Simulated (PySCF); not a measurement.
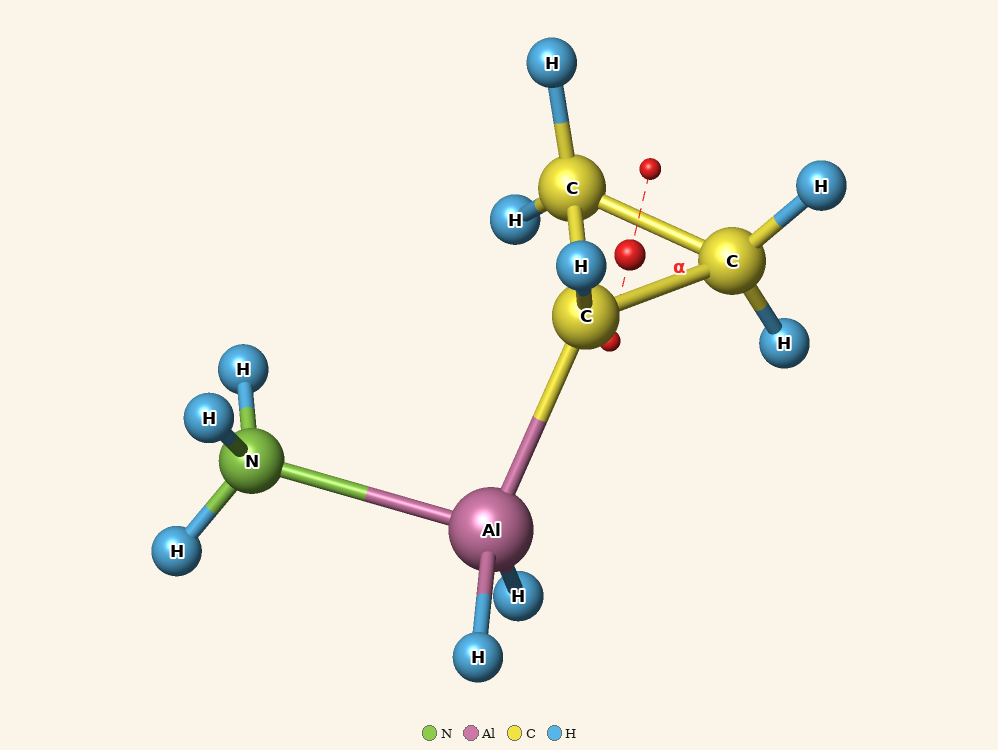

The small points mark where nucleus-independent chemical shifts (NICS) were computed: at the centre of each lettered ring and 1 Å above and below it. Computed geometry: PBE0-D3(BJ)/def2-SVP optimisation. No frequency run is at hand to confirm it as a minimum. Properties computed with GIAO B97-2/pcSseg-1 NMR shielding, non-relativistic, gas phase (PySCF 2.14.0).

Give NICS(0), NICS(1) and the out-of-plane component NICS(1)zz for each ring (means of the two sides).

```tsv
ring	members	NICS(0)	NICS(1)	NICS(1)zz
α	C3	−44.4	−8.5	−24.0
```

Values in ppm.

The B97-2/pcSseg-1 NMR shielding run behind this (15 atoms in its input) needed 12 s of wall time on one thread of Arm Neoverse V1, with a peak memory of 0.74 GiB. The host was shared with other jobs, which can slow a run.
